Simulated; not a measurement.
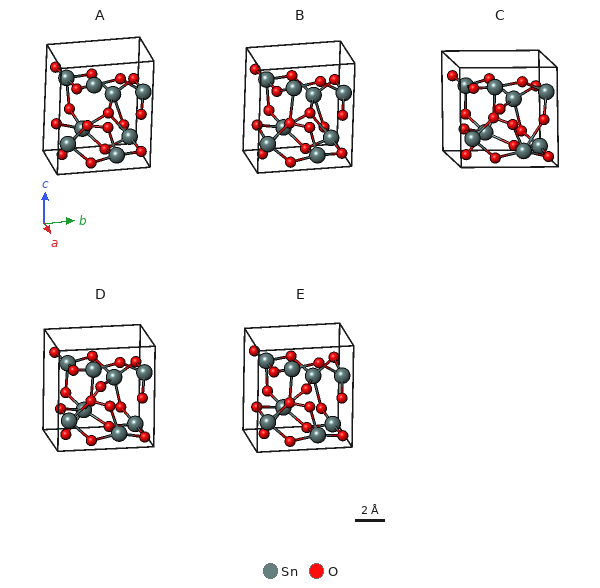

5 geometries from one relaxation of an amorphous cell of composition SnO2 (coarse preliminary run), in shuffled order. Style: ball-and-stick. Shown: the cell of the calculation (origin shifted), slightly off an axis.

Case: the quenched liquid.

Method: DFT PBE, scalar-relativistic, plane waves, PAW. Set-up: plane-wave cutoff 420 eV; k-point mesh 1 × 1 × 1; occupations gaussian; smearing width 0.1 eV; mesh shifted by (0.25, 0.25, 0.25); no spin polarisation; cell and atoms relaxed; force threshold 0.04 eV/Å; at most 70 steps.

> Put them in the order of the run, from the start to the converged end.

C, D, E, B, A. They are steps 0, 2, 5, 8, 21, at +119 meV per atom, +37.4 meV per atom, +19.0 meV per atom, +10.6 meV per atom relative to the last. The energy falls by 119 meV per atom in 17 accepted moves (21 points after the start). Largest force component: 1.5 eV/Å at the start, 0.033 eV/Å at the end. The pressure goes from −1.67 to 0.06 GPa. The line search rejected the trial step at point 9 of the run, counted from 0. The SCF was repeated 3 times at an unchanged geometry on a basis and grid sized afresh for the cell, which shifted the energy by 5.7 meV per atom at most. An O atom moves most relative to the cell: 0.89 Å along [0 3 −2]. By element the largest moves are O 0.89 Å, Sn 0.54 Å. Cell: a 6.720 → 6.638 Å (−1.2 %), b 6.942 → 6.670 Å (−3.9 %), c 7.044 → 7.466 Å (+6.0 %), α 91.5° → 83.8°, β 94.2° → 102.7°, γ 89.1° → 93.7°. Volume −2.2 %. Among the contacts that change: O–Sn 3.890 → 2.254 Å, O–Sn 3.214 → 2.078 Å, O–Sn 3.083 → 2.229 Å, O–Sn 2.490 → 3.282 Å. New near contacts form: O–Sn (3.06 → 2.29 Å), O–Sn (3.08 → 2.23 Å), O–Sn (3.21 → 2.08 Å), O–Sn (3.89 → 2.25 Å). Near contacts open: O–Sn (2.20 → 2.94 Å), O–Sn (2.49 → 3.28 Å). Bond angles that change, for instance: O–Sn–O 103.3° → 138.0°, O–Sn–O 141.8° → 110.0°, O–Sn–O 81.9° → 112.7°.

Limits of the set-up: the periodic images lie only 6.7 Å apart, so the values are limited by the cell's size.

Timing: the PBE cell relaxation behind this (24 atoms in its input) took 1.9 min (wall time) on 2 threads of Arm Neoverse V1, with a peak memory of 0.54 GiB. The command was `dft run input.yaml --threads 2 --pin off --max-ram 5120MiB --backend cpu --events-out ev --progress --plain --runs-dir out`. The host was shared, and the program was a development build.
